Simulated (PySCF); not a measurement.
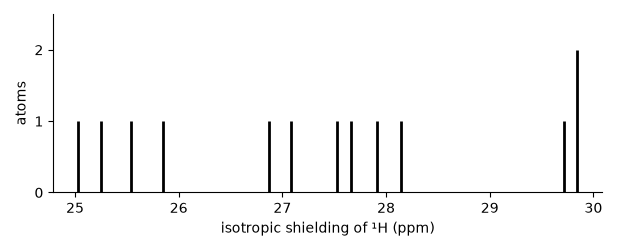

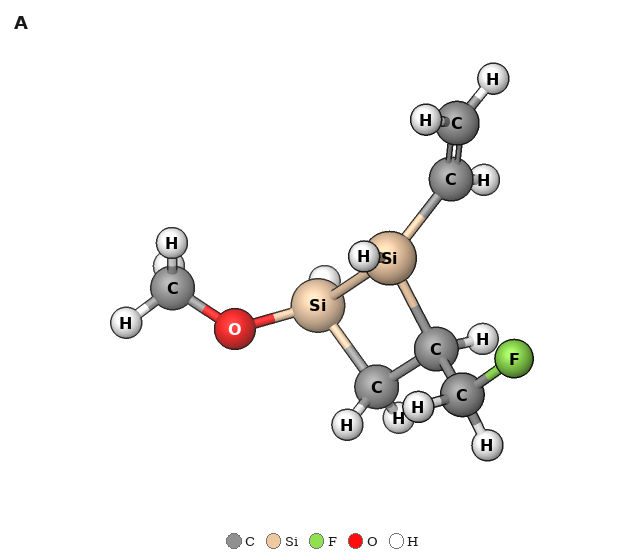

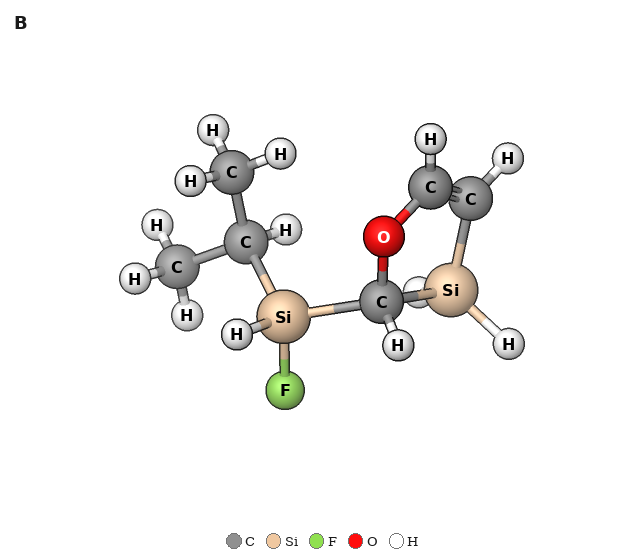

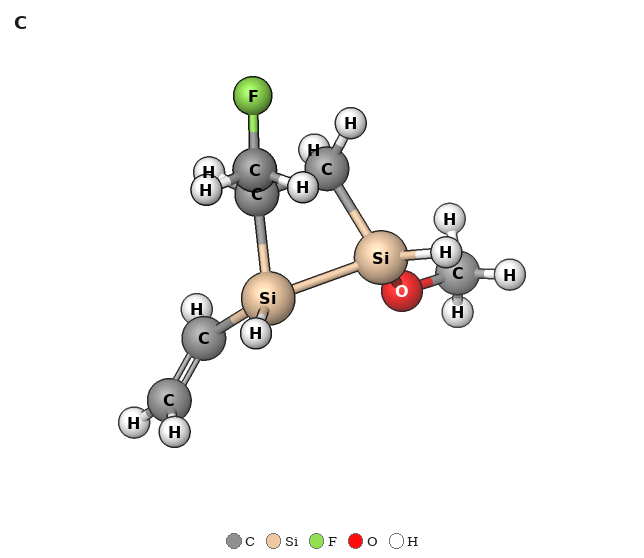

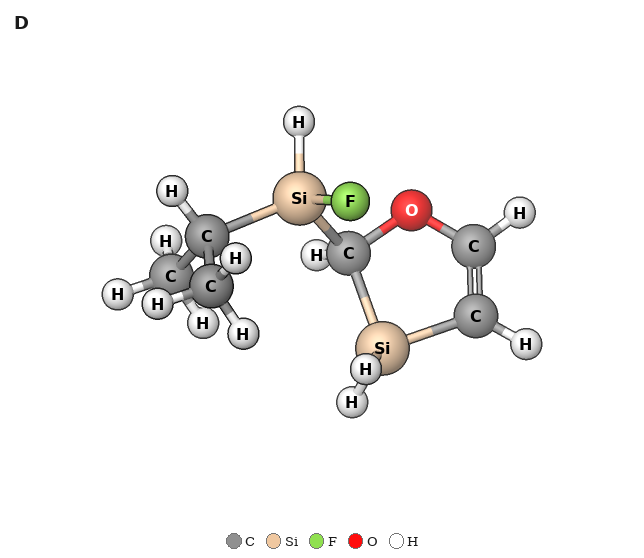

The sticks are computed shieldings of one of the molecules, for one fixed geometry (GFN2-xTB) with near-equal lines merged to their mean. Low shielding means a high chemical shift. Method: GIAO PBE0/pcSseg-1 NMR shielding, non-relativistic, gas phase (PySCF 2.14.0).

### Which molecule gives this pattern?

C, `C=C[Si@@H]1[C@@H](CF)C[Si@@H]1OC`. Its 13 H atoms give lines at 25.03, 25.25, 25.54, 25.85, 26.88, 27.08, 27.52, 27.67, 27.91, 28.14, 29.71, 29.84 (2 atoms) ppm.

The geometry is semi-empirical. Around Si such bond lengths and angles can be off by a tenth of an ångström or more and by several degrees, and values that hang on the shape move with them.

Timing: 4 timed runs behind this (PBE0/pcSseg-1 NMR shielding; inputs of 23 atoms) needed 2 to 2.5 min of wall time each, on one thread of Arm Neoverse N1. The hosts were shared with other jobs.
